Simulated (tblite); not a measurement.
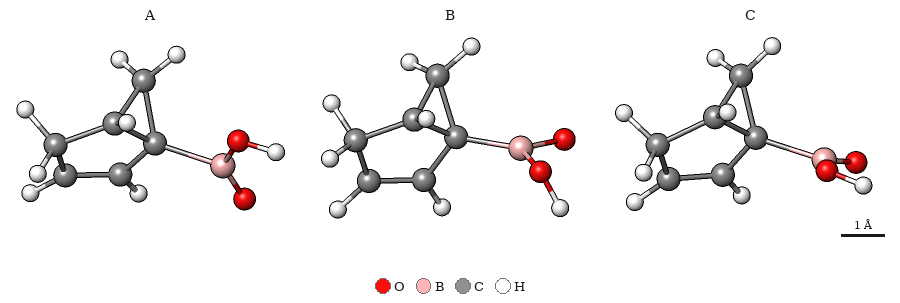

3 geometries from one relaxation of C6H8BO2 (multiplicity 2), in shuffled order. The picture is a ball-and-stick view, seen at a tilt.

These are results of GFN2-xTB geometry optimisation, gas phase in tblite 0.8.0, not measurements. 

Q: Put them in the order of the run, from the start to the converged end.

A: B, C, A. They are steps 0, 79, 136, at +38.4 kcal/mol, +0.70 kcal/mol relative to the last. After 136 geometry steps the energy has fallen by 38.4 kcal/mol. The atom that moves furthest after the best rigid fit is an O atom (1.47 Å). Largest moves by element: O 1.47 Å, H 1.39 Å, B 0.41 Å, C 0.26 Å. Among the contacts that change: B–O 1.462 → 1.254 Å, B–C 1.574 → 1.704 Å, B–O 1.458 → 1.371 Å, C–C 1.466 → 1.501 Å. Bond angles that change, for instance: O–B–O 116.8° → 137.5°, O–B–C 124.9° → 108.0°, C–C–C 110.7° → 118.3°. Groups turn about B–O by about 60°, B–C by about 55°. Cost: 0.94 s on 1 thread of AMD EPYC 7B13 (shared host).
